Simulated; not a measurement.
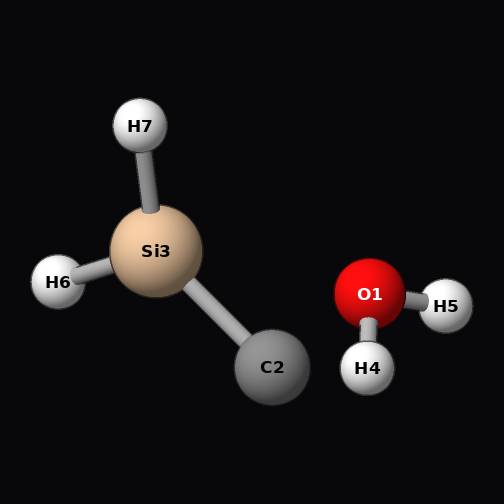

The questions are on Mulliken charges. Computed geometry: PBE-D4/def2-SVP optimisation. No frequency run is at hand to confirm it as a minimum. Method: RKS PBE-D4/def2-SVP.

### Which atom carries the highest charge (most positive or least negative)?

H4, H5 (0.21 e).

### And the lowest?

C2 (−0.37 e).

Give the Mulliken charges atom by atom.

```json
{"atom": "O1", "value (e)": "−0.08"}
{"atom": "C2", "value (e)": "−0.37"}
{"atom": "Si3", "value (e)": "0.13"}
{"atom": "H4", "value (e)": "0.21"}
{"atom": "H5", "value (e)": "0.21"}
{"atom": "H6", "value (e)": "−0.04"}
{"atom": "H7", "value (e)": "−0.05"}
```

Mulliken values depend strongly on the basis set and can even reverse the polarity of a bond.

Cost: the run behind this (7 atoms in its input) took 23 s of wall time on 2 threads of Intel Xeon Platinum 8175M. The host was shared, so the time is rough. The program was a development build.
